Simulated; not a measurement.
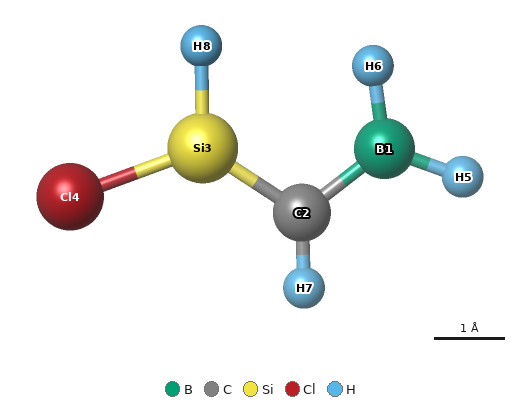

**Figure 1.** The structure as given in the input (ball-and-stick view, seen on its broad side; atoms are numbered from 1 in the order of the input).

# Two runs on CH4BClSi

System: CH4BClSi, SMILES BC=[SiH]Cl.
Method of the first run: RKS r2SCAN-D4/def2-TZVPP.

The geometry comes from this level: PBE0-D4/def2-TZVP. Text and figures count atoms from 1; the logs count them from 0 in places.

### The input, the first run
```yaml
crystal:
  periodic: [false, false, false]
  atoms:
    - {symbol: B, position_ang: [-0.333151, 1.347015, -0.214804]}
    - {symbol: C, position_ang: [0.590802, 0.192601, -0.476718]}
    - {symbol: Si, position_ang: [0.025128, -1.174740, 0.374481]}
    - {symbol: Cl, position_ang: [0.866194, -3.021956, 0.395479]}
    - {symbol: H, position_ang: [-0.158028, 2.428072, -0.701120]}
    - {symbol: H, position_ang: [-1.287385, 1.197703, 0.505477]}
    - {symbol: H, position_ang: [1.473759, 0.212394, -1.103257]}
    - {symbol: H, position_ang: [-1.177319, -1.181090, 1.220451]}
basis:
  gaussian: {orbitals: def2-TZVPP}
hamiltonian: {xc: r2scan, dispersion: d4}
```

Launched with:
```bash
dft run in.yaml --threads 2 --pin off --events-out ev --progress --plain --max-ram 4352MiB
```

Hardware: 2 threads of Arm Neoverse V1, 23 GiB of memory available, shared host.

### Output (the first run)
```
Functional definition: r2SCAN
  parameter k0 = 0.174
  parameter k1 = 0.065
  parameter a1 = 4.9479
  exchange = r2scan_x(k0 = k0, k1 = k1, a1 = a1)
  correlation = r2scan_c
1167 factors; their error is unknown
mean field evaluation 1: about -22165.8620 eV, gradient 6.5e1 eV
mean field evaluation 2: about -22108.3590 eV, gradient 1.3e2 eV
mean field evaluation 4: about -22176.7427 eV, gradient 1.3e1 eV
mean field evaluation 8: about -22177.2032 eV, gradient 2.6e-1 eV
mean field evaluation 16: about -22177.1701 eV, gradient 7.8e-4 eV
mean field -22177.17009846 eV, -814.9959688926 hartree, gradient 1.9e-5 eV, S^2 0.000000; 0 other end points of the search recorded, 0 dependent functions left out
reference -22177.17011124 eV, -814.9959693622 hartree; 23, 23 occupied and 179, 179 virtual orbitals, 1167 factors
Total energy: -22177.21348974 eV, -814.9975634926 hartree
```

The input of the second run differs as follows (lines with − go, lines with + come):
```diff
-    - {symbol: B, position_ang: [-0.333151, 1.347015, -0.214804]}
-    - {symbol: C, position_ang: [0.590802, 0.192601, -0.476718]}
-    - {symbol: Si, position_ang: [0.025128, -1.174740, 0.374481]}
-    - {symbol: Cl, position_ang: [0.866194, -3.021956, 0.395479]}
-    - {symbol: H, position_ang: [-0.158028, 2.428072, -0.701120]}
-    - {symbol: H, position_ang: [-1.287385, 1.197703, 0.505477]}
-    - {symbol: H, position_ang: [1.473759, 0.212394, -1.103257]}
-    - {symbol: H, position_ang: [-1.177319, -1.181090, 1.220451]}
+    - {symbol: B, position_ang: [0.102976, 0.999076, -1.304112]}
+    - {symbol: C, position_ang: [0.938049, 0.640944, -0.320664]}
+    - {symbol: Si, position_ang: [0.825306, -3.242414, -0.765995]}
+    - {symbol: Cl, position_ang: [-0.072708, -1.629573, -0.048722]}
+    - {symbol: H, position_ang: [-0.671690, 1.229482, -2.157699]}
+    - {symbol: H, position_ang: [-1.123332, 0.835944, 1.745403]}
+    - {symbol: H, position_ang: [1.675101, 0.511420, 0.443297]}
+    - {symbol: H, position_ang: [-1.559012, 0.655724, 2.327790]}
```

Predict how the results change.

With the same method and basis, the second run lies 132.3 kcal/mol higher. On the same kind of shared host the second run took about 1.8 times as long.

### Output (the second run)
```
Functional definition: r2SCAN
  parameter k0 = 0.174
  parameter k1 = 0.065
  parameter a1 = 4.9479
  exchange = r2scan_x(k0 = k0, k1 = k1, a1 = a1)
  correlation = r2scan_c
1167 factors; their error is unknown
mean field evaluation 1: about -22156.4979 eV, gradient 6.9e1 eV
mean field evaluation 2: about -21925.3177 eV, gradient 1.7e2 eV
mean field evaluation 4: about -22166.2495 eV, gradient 3.6e1 eV
mean field evaluation 8: about -22171.4538 eV, gradient 1.0e0 eV
mean field evaluation 16: about -22171.4291 eV, gradient 2.5e-4 eV
mean field evaluation 32: about -22166.7114 eV, gradient 1.3e1 eV
mean field -22171.42908323 eV, -814.7849904742 hartree, gradient 1.5e-5 eV, S^2 0.000000; 3 other end points of the search recorded, 0 dependent functions left out
reference -22171.42909748 eV, -814.7849909980 hartree; 23, 23 occupied and 179, 179 virtual orbitals, 1167 factors
Total energy: -22171.47530519 eV, -814.7866891000 hartree
```

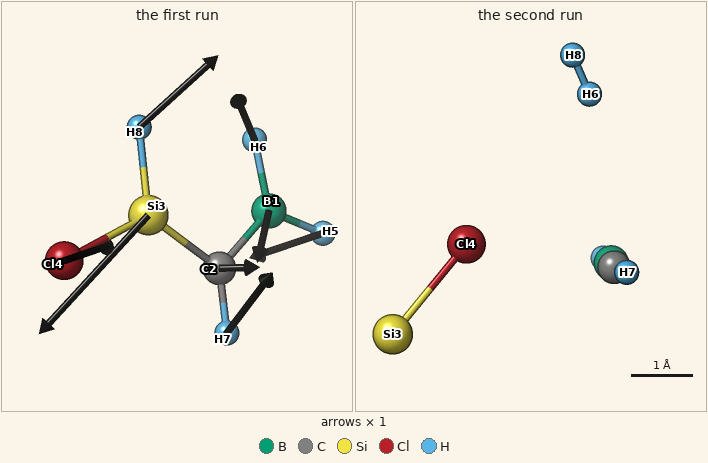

**Figure 2.** The two input geometries at one scale (ball-and-stick view, seen at a tilt). The black arrows on the first give the shifts of the atoms after the best rigid fit, at true length. The largest move after the best rigid fit is that of Si3, 2.69 Å. By element the largest moves are Si 2.69 Å, Cl 1.85 Å, H 1.78 Å, B 0.94 Å, C 0.71 Å. Among the contacts that change: Si3–H8 1.470 → 5.518 Å, C2–Si3 1.707 → 3.910 Å, B1–H6 1.205 → 3.291 Å, H6–H8 2.486 → 0.749 Å.

### The two runs side by side

```csv
quantity,the first run,the second run
outcome,converged,converged
total energy (hartree),−814.997563,−814.786689
basis functions,202,202
wall time (shared host),6.5 s,12 s
```
